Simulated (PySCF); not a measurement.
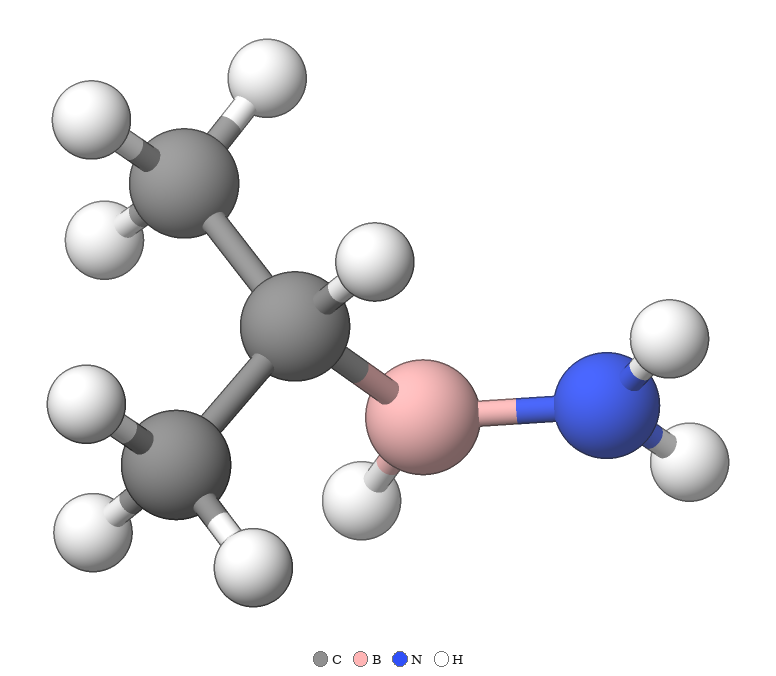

The computed structure is the end point of a PBE0-D3(BJ)/def2-SVP optimisation. No frequency run is at hand to confirm it as a minimum. Method: B3LYP/def2-TZVP, gas phase (PySCF 2.14.0).

Question: What is the LUMO energy (Kohn–Sham orbital)?

Answer: 0.42 eV.

Question: Give the HOMO energy (Kohn–Sham orbital) at this level.

Answer: −7.74 eV.

Question: Estimate the dipole moment.

Answer: 1.77 D.

Run time: the B3LYP/def2-TZVP indirect spin-spin coupling run behind this took 30 s of wall time on one thread of Arm Neoverse V2. Shared host.
